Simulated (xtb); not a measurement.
# Run report: C$_{4}$H$_{10}$Ge, energy and gradient calculation

System: C$_{4}$H$_{10}$Ge (GeHMe2(vinyl)).
Method: GFN0-xTB (xtb 6.7.1).

The geometry comes from this level: GFN2-xTB.

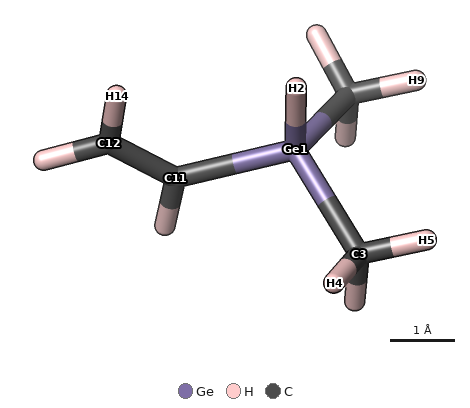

The input geometry (stick view, seen at a tilt; atoms are numbered from 1 in the order of the input). Sticks mark near contacts. Bond lengths as drawn: C–C 1.32 Å, C–Ge 1.96 to 1.98 Å, C–H 1.08 to 1.09 Å and Ge–H 1.52 Å.

## Input (coord)
```
$coord
      0.343023086142      0.513457485322      0.712332262678  ge
      0.266470280833      0.492897265086      3.575248444224  h
      3.895708200439      0.421125466873     -0.449433564220  c
      4.886775066499     -1.198558794544      0.327338359308  h
      4.895316628582      2.120480581704      0.120413348661  h
      3.970220101533      0.293172110974     -2.497575429873  h
     -1.310147122203      3.623512049447     -0.544165534847  c
     -1.365988529186      3.622227035683     -2.597617530911  h
     -0.282362877542      5.292612649023      0.064874297858  h
     -3.237441002186      3.766356447208      0.146302596569  h
     -1.471926575732     -2.478810449455     -0.497829450271  c
     -2.695259679770     -4.096113655955      0.959584028824  c
     -1.452160040469     -2.793657719079     -2.521499362611  h
     -2.760889868078     -3.855249164110      2.982762612371  h
     -3.681337668861     -5.723470205438      0.219283819502  h
$end
```

Machine: 1 thread of Arm Neoverse N1, 90 GiB of memory available, shared host.

Launch command:
```bash
xtb coord --json --grad --gfn 0 > coord.out
```

## What the program printed
```
* xtb version 6.7.1
   ID    Z sym.   atoms
    1   32 ge     1
    2    1 h      2, 4-6, 8-10, 13-15
    3    6 c      3, 7, 11, 12

           -------------------------------------------------
          |                Calculation Setup                |
           -------------------------------------------------

          program call               : xtb coord --json --grad --gfn 0
          coordinate file            : coord
          omp threads                :                     1

           -------------------------------------------------
          |                 G F N 0 - x T B                 |
           -------------------------------------------------

      * Hamiltonian:
        H0-scaling (s, p, d)           2.000000    2.486800    2.270000
        zeta-weighting                 1.000000
      * Dispersion:
        s8                             2.850000
        a1                             0.800000
        a2                             4.600000
        s9                             0.000000
      * Repulsion:
        kExp                           1.500000
        rExp                           1.000000
      * Coulomb:
        alpha                          0.000000
        third order                    atomic
        anisotropic                    false
      * Polar bond correction:
        rad-shift                      0.053700
        strength                      -0.012900
        en-exp                         3.484700
        en-scale                       0.509700

          ...................................................
          :                      SETUP                      :
          :.................................................:
          :  # basis functions                  46          :
          :  # atomic orbitals                  45          :
          :  # shells                           31          :
          :  # electrons                        30          :
          :  electronic temp.          300.0000000     K    :
          :  accuracy                    1.0000000          :
          :  -> integral cutoff          0.2500000E+02      :
          :  -> integral neglect         0.1000000E-07      :
          ...................................................
  Checking positiv definite overlap ...  done.

         #    Occupation            Energy/Eh            Energy/eV
      -------------------------------------------------------------
         1        2.0000           -0.6484340             -17.6448
       ...           ...                  ...                  ...
         9        2.0000           -0.5260769             -14.3153
        10        2.0000           -0.5259327             -14.3114
        11        2.0000           -0.5117798             -13.9262
        12        2.0000           -0.4778482             -13.0029
        13        2.0000           -0.4605838             -12.5331
        14        2.0000           -0.4438555             -12.0779
        15        2.0000           -0.4409394             -11.9986 (HOMO)
        16                         -0.2677814              -7.2867 (LUMO)
        17                         -0.1634182              -4.4468
        18                         -0.1567383              -4.2651
        19                         -0.1522993              -4.1443
        20                         -0.1481657              -4.0318
       ...                                ...                  ...
        45                          1.3946748              37.9510
      -------------------------------------------------------------
                  HL-Gap            0.1731579 Eh            4.7119 eV
             Fermi-level            0.0000000 Eh            0.0000 eV

 EHT (total)                   0 d,  0 h,  0 min,  0.005 sec
 EHT setup                      ...        0 min,  0.000 sec (  1.477%)
 Coordination number            ...        0 min,  0.000 sec (  0.751%)
 EEQ model density              ...        0 min,  0.000 sec (  1.159%)
 D4 Dispersion                  ...        0 min,  0.000 sec (  3.944%)
 Integral evaluation            ...        0 min,  0.001 sec ( 27.434%)
 Cholesky factorization         ...        0 min,  0.000 sec (  1.315%)
 Zeroth order Hamiltonian       ...        0 min,  0.001 sec ( 13.708%)
 Gradient calculation           ...        0 min,  0.002 sec ( 46.053%)

         :::::::::::::::::::::::::::::::::::::::::::::::::::::
         ::                     SUMMARY                     ::
         :::::::::::::::::::::::::::::::::::::::::::::::::::::
         :: total energy             -16.054020684390 Eh    ::
         :: gradient norm              0.020506291497 Eh/a0 ::
         :: HOMO-LUMO gap              4.711866944376 eV    ::
         ::.................................................::
         :: H0 energy                -16.187096410536 Eh    ::
         :: repulsion energy           0.259898874654 Eh    ::
         :: electrostat energy        -0.122898372568 Eh    ::
         :: -> Gsolv                   0.000000000000 Eh    ::
         ::    -> Gsasa                0.000000000000 Eh    ::
         ::    -> Gshift               0.000000000000 Eh    ::
         :: dispersion energy         -0.003924775940 Eh    ::
         :: short-range corr.          0.000000000000 Eh    ::
         :: add. restraining           0.000000000000 Eh    ::
         :: total charge              -0.000000000000 e     ::
         :::::::::::::::::::::::::::::::::::::::::::::::::::::

           -------------------------------------------------
          |                Property Printout                |
           -------------------------------------------------

    * Orbital Energies and Occupations

         #    Occupation            Energy/Eh            Energy/eV
      -------------------------------------------------------------
         1        2.0000           -0.6484340             -17.6448
       ...           ...                  ...                  ...
         3        2.0000           -0.6200851             -16.8734
         4        2.0000           -0.6074370             -16.5292
         5        2.0000           -0.5888442             -16.0233
         6        2.0000           -0.5452383             -14.8367
         7        2.0000           -0.5322941             -14.4845
         8        2.0000           -0.5312972             -14.4573
         9        2.0000           -0.5260769             -14.3153
        10        2.0000           -0.5259327             -14.3114
        11        2.0000           -0.5117798             -13.9262
        12        2.0000           -0.4778482             -13.0029
        13        2.0000           -0.4605838             -12.5331
        14        2.0000           -0.4438555             -12.0779
        15        2.0000           -0.4409394             -11.9986 (HOMO)
        16                         -0.2677814              -7.2867 (LUMO)
        17                         -0.1634182              -4.4468
        18                         -0.1567383              -4.2651
        19                         -0.1522993              -4.1443
        20                         -0.1481657              -4.0318
        21                         -0.1311534              -3.5689
        22                         -0.1214762              -3.3055
        23                         -0.1169001              -3.1810
        24                         -0.1079040              -2.9362
        25                         -0.1006953              -2.7401
        26                         -0.0847019              -2.3049
       ...                                ...                  ...
        45                          1.3946748              37.9510
      -------------------------------------------------------------
                  HL-Gap            0.1731579 Eh            4.7119 eV
             Fermi-level            0.0000000 Eh            0.0000 eV

     #   Z          covCN         q      C6AA      α(0)
     1  32          3.613     0.695   173.012    23.487
     2   1          0.934    -0.118     6.231     3.903
     3   6          3.660    -0.708    44.048     9.629
     4   1          0.925     0.179     1.213     1.723
     5   1          0.925     0.175     1.237     1.740
     6   1          0.925     0.177     1.224     1.730
     7   6          3.660    -0.706    43.965     9.620
     8   1          0.925     0.177     1.223     1.729
     9   1          0.925     0.174     1.242     1.742
    10   1          0.925     0.179     1.213     1.722
    11   6          2.795    -0.349    40.050    10.334
    12   6          2.851    -0.269    37.267     9.974
    13   1          0.925     0.143     1.440     1.877
    14   1          0.926     0.123     1.589     1.971
    15   1          0.926     0.129     1.542     1.942

 Mol. C6AA /au·bohr⁶  :       2656.587401
 Mol. C8AA /au·bohr⁸  :      94864.842165
 Mol. α(0) /au        :         83.121944

Wiberg/Mayer (AO) data.
largest (>0.10) Wiberg bond orders for each atom

 ---------------------------------------------------------------------------
     #   Z sym  total        # sym  WBO       # sym  WBO       # sym  WBO
 ---------------------------------------------------------------------------
     1  32      4.063 --     3      0.978     7      0.977    11      0.933
                             2      0.866
     2   1      0.974 --     1      0.866
     3   6      3.948 --     1      0.978     4      0.947     5      0.944
                             6      0.942
     4   1      0.980 --     3      0.947
     5   1      0.980 --     3      0.944
     6   1      0.980 --     3      0.942
     7   6      3.948 --     1      0.977    10      0.947     9      0.944
                             8      0.942
     8   1      0.980 --     7      0.942
     9   1      0.980 --     7      0.944
    10   1      0.980 --     7      0.947
    11   6      3.959 --    12      1.964    13      0.950     1      0.933
    12   6      3.991 --    11      1.964    15      0.975    14      0.969
    13   1      0.988 --    11      0.950
    14   1      0.986 --    12      0.969
    15   1      0.989 --    12      0.975
 ---------------------------------------------------------------------------

Topologies differ in total number of bonds
Writing topology from bond orders to xtbtopo.mol

 dipole moment from electron density (au)
     X       Y       Z
   0.0682   0.1136  -0.2393  total (Debye):    0.695

           -------------------------------------------------
          | TOTAL ENERGY              -16.054020684390 Eh   |
          | GRADIENT NORM               0.020506291497 Eh/α |
          | HOMO-LUMO GAP               4.711866944376 eV   |
           -------------------------------------------------

------------------------------------------------------------------------
------------------------------------------------------------------------
 total:
 *  cpu-time:     0 d,  0 h,  0 min,  0.017 sec
 * ratio c/w:     0.877 speedup
 SCF:
 *  cpu-time:     0 d,  0 h,  0 min,  0.005 sec
 * ratio c/w:     0.977 speedup
```

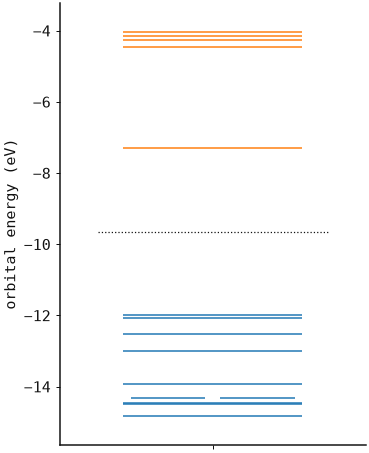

Orbital energies near the frontier; the dotted line parts filled from empty levels, and levels within 0.02 eV of each other stand side by side. Highest filled −12.00 eV, lowest empty −7.29 eV, 4.71 eV apart.

## Summary

| quantity | value |
| --- | --- |
| outcome | converged |
| electrons treated | 30 |
| total energy | −16.054021 hartree |
| dispersion energy | −0.003925 hartree |
| basis functions | 46 |
| largest force | 0.482 eV/Å |
| HOMO | −12.00 eV |
| LUMO | −7.29 eV |
| dipole moment | 0.70 D |
| peak memory | 0.072 GiB |
